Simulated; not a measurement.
## Geometry relaxation of TiRuSi (part 1 of 2)

The run: geometry relaxation of TiRuSi (6 atoms in the cell). Method and program: DFT PBE, scalar-relativistic, plane waves, PAW, no spin polarisation.

The structure was made by a generator, so it may or may not be a known phase. Figures and captions count atoms from 1; the log counts them from 0 in places.

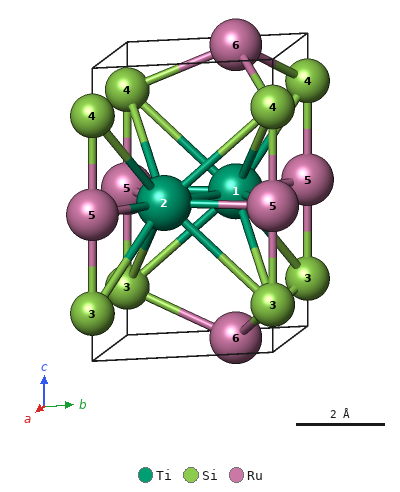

**Figure 1.** The input geometry (ball-and-stick view of the cell of the calculation, seen slightly off an axis; atoms are numbered from 1 in the order of the input). An atom can appear more than once, as a periodic image.

Input
```yaml
crystal:
  lattice:
    - [4.3512993383, 0.0, 0.0]
    - [-2.1756496692, 3.7683357664, 0.0]
    - [0.0, 0.0, 6.7322080527]
  atoms:
    - { symbol: Ti, position: [0.3333333333, 0.6666666667, 0.5] }
    - { symbol: Ti, position: [0.6666666667, 0.3333333333, 0.5] }
    - { symbol: Si, position: [0.0, 0.0, 0.1627294357] }
    - { symbol: Si, position: [0.0, 0.0, 0.8372705643] }
    - { symbol: Ru, position: [0.0, 0.0, 0.5] }
    - { symbol: Ru, position: [0.3333333333, 0.6666666667, 0.0] }
basis:
  ecutwfc: 420
kpoints:
  mp_grid: { grid: [6, 6, 4] }
hamiltonian:
  xc: pbe
scf:
  occupations: { method: gaussian, width: 0.1 }
  lower_state_search: "off"
output:
  forces: true
  stress: true
  eigenvalues: true
relax:
  adjacent_minimum: "off"
  f_tol: 0.04
  max_steps: 70
  cell: { stress_tol: 0.4 }
```

Hardware: 1 thread of Arm Neoverse V2, 24 GiB of memory available, shared host.

Launched with:
```bash
dft run input.yaml --threads 1 --pin off --max-ram 2560MiB --backend cpu --events-out ev --progress --plain --runs-dir out
```

Output
```
Engine: dft, aarch64-unknown-linux-gnu
Pseudopotentials: kind: paw
Pseudopotential: Ti, paw, valence charge 12, recommended cutoff 420 eV (normal), Ti.paw
Pseudopotential: Si, paw, valence charge 4, recommended cutoff 420 eV (normal), Si.paw
Pseudopotential: Ru, paw, valence charge 16, recommended cutoff 420 eV (normal), Ru.paw
Functional definition: PBE
  parameter kappa = 0.804
  parameter beta = 0.06672455060314922
  exchange = pbe_x(kappa = kappa, mu = beta*pi^2/3)
  correlation = pbe_c(beta = beta)
Crystal: 6 atoms, lattice volume = 110.389 Å³
Basis set: ecut = 420 eV, 2189 PW (Γ), exchange–correlation on 60×60×90 points (8 copies of the dense FFT grid, shifted against one another)
Bands: 39, of which v1, the nominal top of the filled ones, is band 32 counted from 1 (31 counted from 0)
Symmetry: 12 space group operations
Space group: P-6m2 (ITA 187), of the structure as read, at distance tolerance 4.8e-5 Å
k-points: 21 of 144 (time reversal used)
Non-local potential: Ti, projectors of the file, l = 0: 3, l = 1: 2, l = 2: 3, l = 3: 1
Non-local potential: Si, projectors of the file, l = 0: 2, l = 1: 2, l = 2: 2
Non-local potential: Ru, projectors of the file, l = 0: 3, l = 1: 2, l = 2: 2, l = 3: 1
PAW form: soft (Blöchl's): semilocal exchange-correlation on the pseudo side does not see the compensation charge
PAW one-centre angular grid: Ti, 590 points (default); XC on 64 Gauss nodes
PAW one-centre angular grid: Si, 110 points (default); XC on 64 Gauss nodes
PAW one-centre angular grid: Ru, 590 points (default); XC on 64 Gauss nodes
Initial density: superposition of atomic densities (neutral atoms: chi_scale 0, normalization atom), corrected by the library's trained network
Initial wavefunctions: pseudopotential atomic-orbital guess
Functional: x = pbe(κ = 0.804, μ = 0.2195149727645171), c = pbe(β = 0.06672455060314922)
SCF iter   1: F=—  HF=-18025.312288 eV  |F-HF|=—  |Δ(HF+E_count)|=         —  Δρ=1.80e-2  dr2=1.37e0  ethr=1.77e-3  ⟨swp⟩=5.9  Hψ=3034  notcnv=0
preconditioner: auto → Kerker (q_TF=auto, 2.491 Å⁻¹)  [metal: Δε(μ)=0.049 eV  Ē_g=4.177 eV  σ=0.100 eV  W_gap=0.27  n_scr=22 (ndim 8)  ℏωp=20.0 eV  f_vac=0.004  D(μ)=5.64/eV (n_scr^D=54)]
SCF iter   2: F=—  HF=-18025.266411 eV  |F-HF|=—  |Δ(HF+E_count)|=   4.59e-2  Δρ=9.13e-3  dr2=3.68e-1  ethr=1.77e-3  ⟨swp⟩=1.0  Hψ=987  notcnv=0  defer=1
SCF iter   3: F=—  HF=-18025.247327 eV  |F-HF|=—  |Δ(HF+E_count)|=   1.91e-2  Δρ=1.13e-3  dr2=3.07e-3  ethr=5.74e-4  ⟨swp⟩=1.0  Hψ=801  notcnv=0  defer=3
SCF iter   4: F=—  HF=-18025.247510 eV  |F-HF|=—  |Δ(HF+E_count)|=   1.83e-4  Δρ=3.63e-4  dr2=1.83e-4  ethr=4.80e-6  ⟨swp⟩=2.0  Hψ=1066  notcnv=0  defer=3
SCF iter   5: F=—  HF=-18025.247518 eV  |F-HF|=—  |Δ(HF+E_count)|=   7.80e-6  Δρ=1.29e-4  dr2=3.78e-5  ethr=2.86e-7  ⟨swp⟩=2.4  Hψ=1304  notcnv=0  defer=3
SCF iter   6: F=—  HF=-18025.247414 eV  |F-HF|=—  |Δ(HF+E_count)|=   1.03e-4  Δρ=4.85e-5  dr2=3.31e-6  ethr=5.91e-8  ⟨swp⟩=2.1  Hψ=1104  notcnv=0  defer=6
SCF iter   7: F=—  HF=-18025.247414 eV  |F-HF|=—  |Δ(HF+E_count)|=   1.21e-7  Δρ=1.25e-5  dr2=3.60e-7  ethr=5.17e-9  ⟨swp⟩=2.2  Hψ=1284  notcnv=0  defer=6
SCF iter   8: F=-18025.247414 eV  HF=-18025.247414 eV  |F-HF|=1.29e-8  |Δ(HF+E_count)|=   5.48e-8  Δρ=4.17e-6  dr2=3.03e-8  ethr=1.56e-10  ⟨swp⟩=8.6  Hψ=3356  notcnv=0
SCF 1 converged in 8 iterations: F = -18025.247414 eV  dr2 = 3.03e-8
  greatest PAW one-centre occupation: 0.999 electrons in one spin orbital (limit 2), on the Ti atom at site 0 (counted from 0), in its partial waves of l = 0
relax step   1: F+E_penalty+E_count = -18025.24741434 eV  Δ(F+E_penalty+E_count) = +0.000e0 eV  max|allowed force component| = 1.594e-1 eV/Å  Δτ_max = 0.0000 Å  P = +0.593 GPa  Ω = 110.389 Å³  (8 SCF iters, dr2 threshold 1.00e-7 eV, accepted)
Crystal: 6 atoms, lattice volume = 111.111 Å³
Basis set: ecut = 420 eV, 2213 PW (Γ), exchange–correlation on 60×60×90 points (8 copies of the dense FFT grid, shifted against one another)
Initial density: handed on by an earlier stage of this run
Initial wavefunctions: those handed on with the density
iter 1 solved again at ethr=1.81e-4 eV; its pass at ethr=3.10e-3 eV (dr2=1.16e-1 eV) is discarded
SCF iter   1: F=—  HF=-18025.256605 eV  |F-HF|=—  |Δ(HF+E_count)|=         —  Δρ=5.46e-3  dr2=1.17e-1  ethr=1.81e-4  ⟨swp⟩=1.0  Hψ=3693  notcnv=0
preconditioner: auto → Kerker (q_TF=auto, 2.489 Å⁻¹)  [metal: Δε(μ)=0.067 eV  Ē_g=4.207 eV  σ=0.100 eV  W_gap=0.36  n_scr=22 (ndim 8)  ℏωp=19.9 eV  f_vac=0.007  D(μ)=5.83/eV (n_scr^D=54)]
SCF iter   2: F=—  HF=-18025.253493 eV  |F-HF|=—  |Δ(HF+E_count)|=   3.11e-3  Δρ=2.41e-3  dr2=2.59e-2  ethr=1.81e-4  ⟨swp⟩=1.0  Hψ=819  notcnv=0
SCF iter   3: F=—  HF=-18025.252443 eV  |F-HF|=—  |Δ(HF+E_count)|=   1.05e-3  Δρ=3.40e-4  dr2=4.71e-4  ethr=4.05e-5  ⟨swp⟩=1.0  Hψ=819  notcnv=0
SCF iter   4: F=—  HF=-18025.252346 eV  |F-HF|=—  |Δ(HF+E_count)|=   9.62e-5  Δρ=8.18e-5  dr2=9.98e-6  ethr=7.35e-7  ⟨swp⟩=1.8  Hψ=973  notcnv=0
SCF iter   5: F=—  HF=-18025.252348 eV  |F-HF|=—  |Δ(HF+E_count)|=   1.45e-6  Δρ=3.40e-5  dr2=2.85e-6  ethr=1.56e-8  ⟨swp⟩=2.2  Hψ=1303  notcnv=0
SCF iter   6: F=-18025.252348 eV  HF=-18025.252348 eV  |F-HF|=9.48e-8  |Δ(HF+E_count)|=   1.45e-8  Δρ=1.32e-5  dr2=2.74e-7  ethr=9.37e-10  ⟨swp⟩=4.3  Hψ=3467  notcnv=0
SCF 2 converged in 6 iterations: F = -18025.252348 eV  dr2 = 2.74e-7
relax step   2: F+E_penalty+E_count = -18025.25234781 eV  Δ(F+E_penalty+E_count) = -4.933e-3 eV  max|allowed force component| = 1.612e-2 eV/Å  Δτ_max = 0.0032 Å  P = -0.109 GPa  Ω = 111.111 Å³  energy of the carried Pulay correction = -1.611e-4 eV  (6 SCF iters, dr2 threshold 6.00e-7 eV, accepted)
Crystal: 6 atoms, lattice volume = 111.020 Å³
iter 1 solved again at ethr=8.51e-7 eV; its pass at ethr=3.10e-3 eV (dr2=5.44e-4 eV) is discarded
SCF iter   1: F=—  HF=-18025.252786 eV  |F-HF|=—  |Δ(HF+E_count)|=         —  Δρ=4.39e-4  dr2=5.42e-4  ethr=8.51e-7  ⟨swp⟩=2.0  Hψ=3850  notcnv=0
preconditioner: auto → Kerker (q_TF=auto, 2.489 Å⁻¹)  [metal: Δε(μ)=0.081 eV  Ē_g=4.190 eV  σ=0.100 eV  W_gap=0.41  n_scr=22 (ndim 8)  ℏωp=19.9 eV  f_vac=0.007  D(μ)=5.83/eV (n_scr^D=54)]
SCF iter   2: F=—  HF=-18025.252683 eV  |F-HF|=—  |Δ(HF+E_count)|=   1.03e-4  Δρ=1.87e-4  dr2=9.70e-5  ethr=8.47e-7  ⟨swp⟩=1.0  Hψ=819  notcnv=0
SCF iter   3: F=—  HF=-18025.252672 eV  |F-HF|=—  |Δ(HF+E_count)|=   1.15e-5  Δρ=4.63e-5  dr2=6.36e-6  ethr=1.52e-7  ⟨swp⟩=2.0  Hψ=897  notcnv=0
iter 4 did not close the SCF: its close was put off for the readings that it lacked (scf_convergence_deferred on its scf_iter line)
SCF iter   4: F=-18025.252670 eV  HF=-18025.252671 eV  |F-HF|=1.69e-7  |Δ(HF+E_count)|=   1.12e-6  Δρ=1.39e-5  dr2=4.39e-7  ethr=9.94e-9  ⟨swp⟩=2.0  Hψ=1405  notcnv=0
iter 5 did not close the SCF: its close was put off for the readings that it lacked (scf_convergence_deferred on its scf_iter line)
SCF iter   5: F=-18025.252670 eV  HF=-18025.252671 eV  |F-HF|=3.76e-8  |Δ(HF+E_count)|=   4.86e-8  Δρ=6.74e-6  dr2=1.06e-7  ethr=6.85e-10  ⟨swp⟩=2.0  Hψ=1161  notcnv=0
SCF iter   6: F=-18025.252671 eV  HF=-18025.252671 eV  |F-HF|=2.09e-9  |Δ(HF+E_count)|=  1.16e-10  Δρ=2.30e-6  dr2=1.11e-8  ethr=1.65e-10  ⟨swp⟩=2.1  Hψ=2532  notcnv=0
SCF 3 converged in 6 iterations: F = -18025.252671 eV  dr2 = 1.11e-8
relax step   3: F+E_penalty+E_count = -18025.25267053 eV  Δ(F+E_penalty+E_count) = -3.227e-4 eV  max|allowed force component| = 4.076e-3 eV/Å  Δτ_max = 0.0004 Å  P = +0.004 GPa  Ω = 111.020 Å³  energy of the carried Pulay correction = -1.408e-4 eV  (6 SCF iters, dr2 threshold 5.46e-7 eV, accepted)
Initial wavefunctions: pseudopotential atomic-orbital guess (no wavefunctions were taken with the density)
iter 1 solved again at ethr=1.40e-6 eV; its pass at ethr=3.10e-3 eV (dr2=8.95e-4 eV) is discarded
SCF iter   1: F=—  HF=-18025.252821 eV  |F-HF|=—  |Δ(HF+E_count)|=         —  Δρ=6.33e-5  dr2=1.40e-7  ethr=1.40e-6  ⟨swp⟩=3.0  Hψ=5060  notcnv=0
eigensolver tolerance schedule: the retry pair's looser diagonalisation over-reported the residual by 6407.45 of it (diagonalisation noise at an unbounded share of the residual, at the tolerance the schedule requests for it); recorded, not acted on — ethr = c·dr2/N_el stays at c = 1.0e-1
SCF iter   2: F=—  HF=-18025.252791 eV  |F-HF|=—  |Δ(HF+E_count)|=   3.01e-5  Δρ=3.21e-5  dr2=4.00e-8  ethr=2.18e-10  ⟨swp⟩=3.3  Hψ=2071  notcnv=0
iter 3 did not close the SCF: its close was put off for the readings that it lacked (scf_convergence_deferred on its scf_iter line)
SCF iter   3: F=-18025.252801 eV  HF=-18025.252801 eV  |F-HF|=9.14e-8  |Δ(HF+E_count)|=   1.02e-5  Δρ=3.31e-6  dr2=3.70e-9  ethr=6.25e-11  ⟨swp⟩=1.0  Hψ=819  notcnv=0
iter 4 did not close the SCF: its close was put off for the readings that it lacked (scf_convergence_deferred on its scf_iter line)
SCF iter   4: F=-18025.252801 eV  HF=-18025.252801 eV  |F-HF|=6.80e-10  |Δ(HF+E_count)|=   9.17e-8  Δρ=7.40e-7  dr2=1.24e-9  ethr=5.78e-12  ⟨swp⟩=1.6  Hψ=863  notcnv=0
iter 5 did not close the SCF: its close was put off for the readings that it lacked (scf_convergence_deferred on its scf_iter line)
SCF iter   5: F=-18025.252801 eV  HF=-18025.252801 eV  |F-HF|=2.18e-10  |Δ(HF+E_count)|=  6.15e-10  Δρ=3.35e-7  dr2=2.41e-10  ethr=1.94e-12  ⟨swp⟩=2.0  Hψ=1103  notcnv=0
SCF iter   6: F=-18025.252801 eV  HF=-18025.252801 eV  |F-HF|=7.28e-12  |Δ(HF+E_count)|=  2.84e-10  Δρ=1.29e-7  dr2=1.49e-11  ethr=1.00e-12  ⟨swp⟩=2.8  Hψ=2804  notcnv=0
SCF 4 converged in 6 iterations: F = -18025.252801 eV  dr2 = 1.49e-11
relax step   4: F+E_penalty+E_count = -18025.25280142 eV  Δ(F+E_penalty+E_count) = -1.309e-4 eV  max|allowed force component| = 4.087e-3 eV/Å  Δτ_max = 0.0000 Å  P = +0.003 GPa  Ω = 111.020 Å³  stress off target by 5.58e-3 GPa  SCF on the basis re-selected at this cell (its energy is not comparable with the rows above)  (6 SCF iters)
```

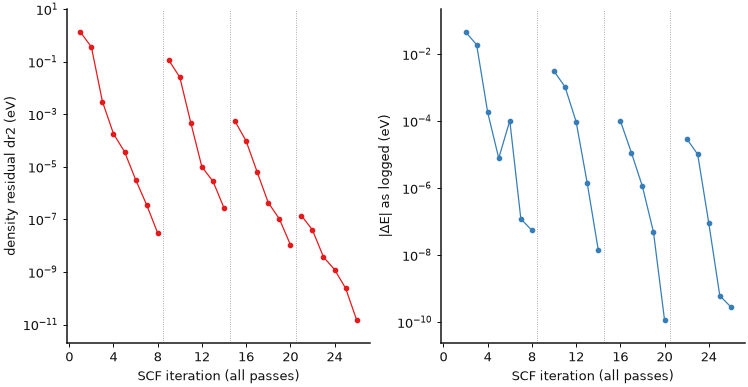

**Figure 2.** Convergence of the self-consistent field: density residual dr2 and size of the energy change against the SCF iteration. The dotted lines part the SCF passes of the relaxation: geometry steps, rejected trials and re-solves on a re-selected basis. The passes take 8, 6, 6 and 6 iterations.

Cost: the PBE cell relaxation behind this (6 atoms in its input) needed 36 s on one thread of Arm Neoverse V2. The machine was shared, and the program was a development build.
